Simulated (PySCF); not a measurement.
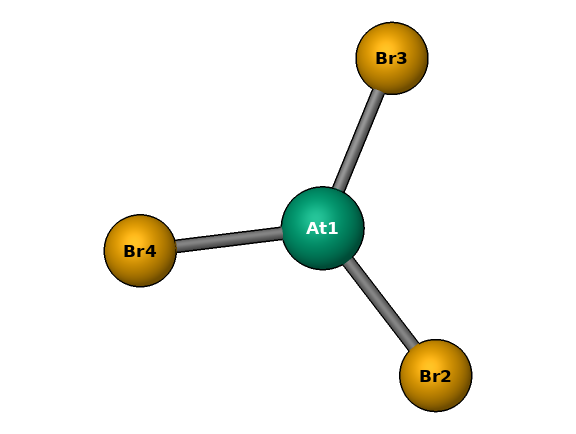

The questions are on atomic polar tensor charges. The geometry was computed by an optimisation with PBE0/def2-SVP with core potentials. Properties computed with RKS-based PBE0, At def2-SVP with ECP60, Br def2-SVP; scalar-relativistic core potentials; density fitting (PySCF 2.14.0).

Give the atomic polar tensor charges atom by atom.

```json
{"atom": "At1", "value (e)": "1.40"}
{"atom": "Br2", "value (e)": "−0.47"}
{"atom": "Br3", "value (e)": "−0.47"}
{"atom": "Br4", "value (e)": "−0.47"}
```

Timing: the PySCF run behind this (4 atoms in its input) took 28 s on 4 threads (processor not recorded).
